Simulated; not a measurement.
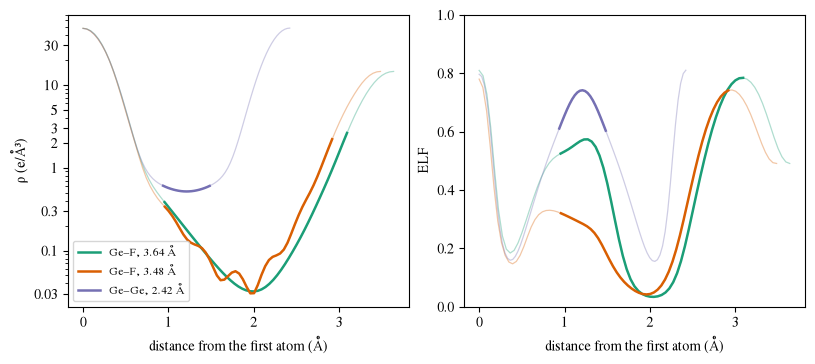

Ge8F (slab). Valence charge density (pseudo) and electron localisation function along straight lines between neighbouring atoms. Thin, pale parts lie inside the atomic spheres.

A point of a scan over the structure, not its minimum; not relaxed (largest force 0.9 eV/Å); PAW files of the earlier set (soft_1); spin-polarised.

Computed with DFT PBE+D3(BJ), scalar-relativistic, plane waves, PAW.

Core electrons are frozen (PAW), and the valence fields are smoothed inside the atomic spheres.

Input

```
crystal:
  lattice:
    - [8.045379086, 0.0, 0.0]
    - [-4.022689543, 6.9675026716, 0.0]
    - [0.0, 0.0, 17.784261026]
  atoms:
    - { symbol: Ge, position: [0.1666666667, 0.3333333333, 0.2633936276] }
    - { symbol: Ge, position: [0.1666666667, 0.8333333333, 0.2633936276] }
    - { symbol: Ge, position: [0.6666666667, 0.3333333333, 0.2633936276] }
    - { symbol: Ge, position: [0.6666666667, 0.8333333333, 0.2633936276] }
    - { symbol: Ge, position: [0.3333333333, 0.1666666667, 0.2249179763] }
    - { symbol: Ge, position: [0.3333333333, 0.6666666667, 0.2249179763] }
    - { symbol: Ge, position: [0.8333333333, 0.1666666667, 0.2249179763] }
    - { symbol: Ge, position: [0.8333333333, 0.6666666667, 0.2249179763] }
    - { symbol: F, position: [0.3333333333, 0.6666666667, 0.420836211], spin: 1.0 }
basis:
  ecutwfc: 420
kpoints:
  mp_grid: { grid: [6, 6, 1] }
hamiltonian:
  xc: pbe
  pseudopotentials: { kind: paw, paw: { folder: soft_1 } }
  dispersion: d3bj
scf:
  occupations: { method: gaussian, width: 0.1 }
output:
  forces: true
  eigenvalues: true
  populations: true
  write_density: true
  write_potential: true
  elf: true
  volumetric_format: npy
magnetization:
  spin_polarized: true
efield:
  axis: 3
  dipole_correction: true
  ramp_width: 0.04
```

Command:

```sh
dft run input.yaml --threads 2 --pin off --max-ram 6144MiB --backend cpu --events-out ev --progress --plain --runs-dir out
```

Compare the contacts.

Answer. Ge–F (3.64 Å): ρ at the midpoint is about 0.04 e/Å³, with its minimum of 0.03 e/Å³ about 2.0 Å from Ge; the ELF is about 0.05 at the midpoint; no shared electron pair shows on this line.
Ge–F (3.48 Å): ρ is about 0.05 e/Å³ halfway, with its minimum of 0.03 e/Å³ about 2.0 Å from Ge; the ELF is about 0.05 at the midpoint (no localised pair shows between them).
Ge–Ge (2.42 Å): ρ at the midpoint is about 0.52 e/Å³; the ELF peaks at about 0.75 between the atoms.

The PBE+D3(BJ) single point behind this (9 atoms in its input) took 33 s (wall time) on 2 threads of AMD EPYC 9R45 (Zen 5), with a peak memory of 1.7 GiB. The host was shared with other jobs. The program was a development build.
